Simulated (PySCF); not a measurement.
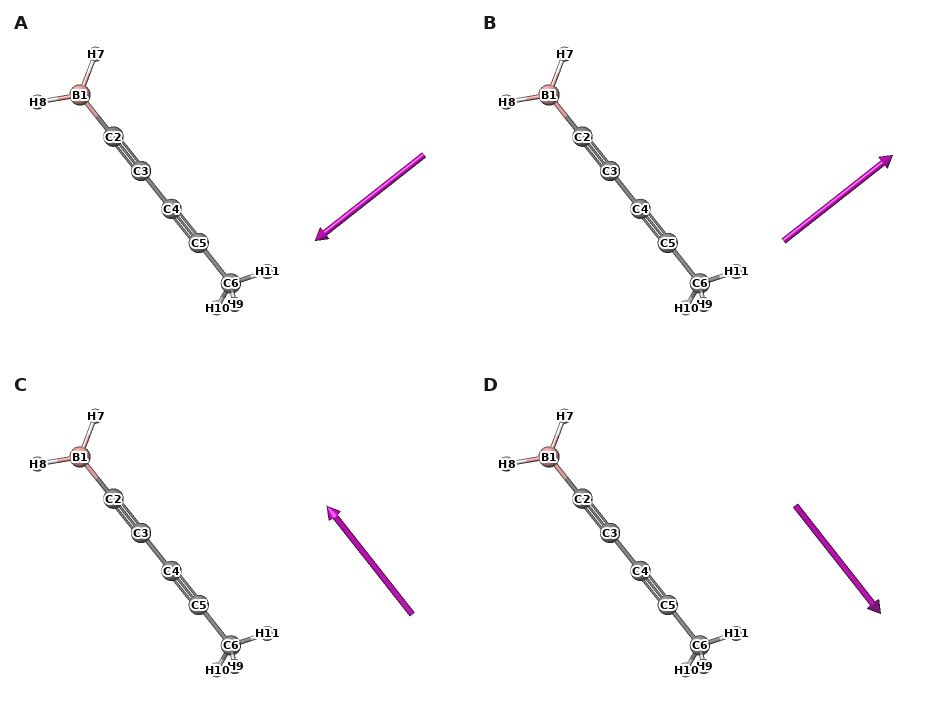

The same molecule four times, each with an arrow. The geometry was computed by an optimisation with PBE0-D3(BJ)/def2-SVP. No frequency run is at hand to confirm it as a minimum. Method: PBE0/def2-TZVP, gas phase (PySCF 2.14.0).

Which arrow points along the dipole moment, from the negative to the positive end?

Answer. D. The dipole moment is 3.17 D; it points from the side of H7, H8 to the side of H9, H10, H11 (the outermost atoms at the two ends).

Timing: the TDDFT PBE0/def2-TZVP run behind this (11 atoms in its input) took 27 s of wall time on one thread of Arm Neoverse V1, with a peak memory of 0.88 GiB. The host was shared with other jobs.
